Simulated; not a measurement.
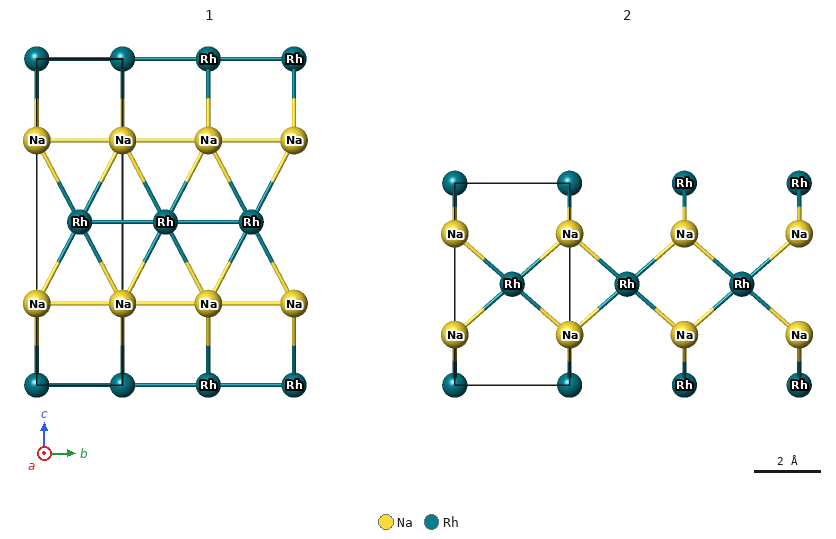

Two geometries of a crystal of NaRh (a generated structure, set up in P4_2/mmc), drawn at one scale. One is the start of a relaxation, the other its converged end. Style: ball-and-stick. Shown: the cell of the calculation, repeated 1 × 3 × 1 with one cell outlined, along the a axis.

The calculation used DFT, PAW plane waves, r2SCAN+U, spin-orbit. (plane-wave cutoff 500 eV; k-point mesh 6 × 6 × 3; occupations fermi dirac; smearing width 0.1 eV; spin-orbit; potentials kind: paw_fr; cell and atoms relaxed; at most 40 steps)

### Which geometry has the lower energy?

Structure 1 is the relaxed one. The start is a swapped structure. The atoms keep their places relative to the cell (all moves are under 0.005 Å). The drawn cell changes as follows: a = b 3.525 → 2.633 Å (−25.3 %), c 6.198 → 10.015 Å (+61.6 %); the volume changes by −9.8 %. Near-neighbour distances that change, for instance: Na–Na 3.099 → 5.007 Å, Na–Na 3.525 → 2.633 Å, Rh–Rh 3.525 → 2.633 Å, Na–Rh 2.347 → 2.829 Å. Bond angles that change, for instance: Na–Rh–Na 82.6° → 124.5°, Rh–Na–Rh 97.4° → 55.5°, Na–Rh–Na 97.4° → 55.5°. The space group stays P4_2/mmc (No. 131). Over 19 accepted moves (22 points after the start) the energy falls by 1348 meV per atom. All forces vanish by symmetry, so only the cell relaxes. Pressure: 13.36 GPa at the start and 0.00 GPa at the end. At 3 points the geometry stayed and the basis and grid were re-selected for the new cell (energy shift of 106 meV per atom at most each time).

The run behind this (4 atoms in its input) needed 27 min on 2 threads of Arm Neoverse N1, with a peak memory of 1 GiB. Launch command: `dft run input.yaml --threads 2 --pin off --max-ram 2560MiB --backend cpu --events-out ev --progress --plain --runs-dir out`. The host was shared, so the time is rough. The program was a development build.
